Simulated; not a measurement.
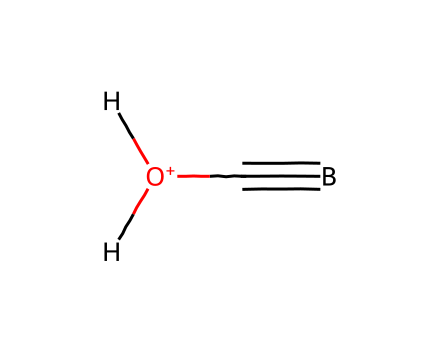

Figure made from data computed with an electronic-structure code.

2D structure. Charge +1, singlet.

Write the SMILES.

B#C[OH2+]

Give the formula, hydrogens included.

CH2BO, charge +1.

An optimisation with PBE0-D4/def2-TZVP gave a structure of which point group?

Cs.

Time and hardware: the PBE0-D4/def2-TZVP relaxation behind this (5 atoms in its input) took 12 s on 2 threads of Arm Neoverse V1. The host was shared, so the time is rough. The program was a development build.
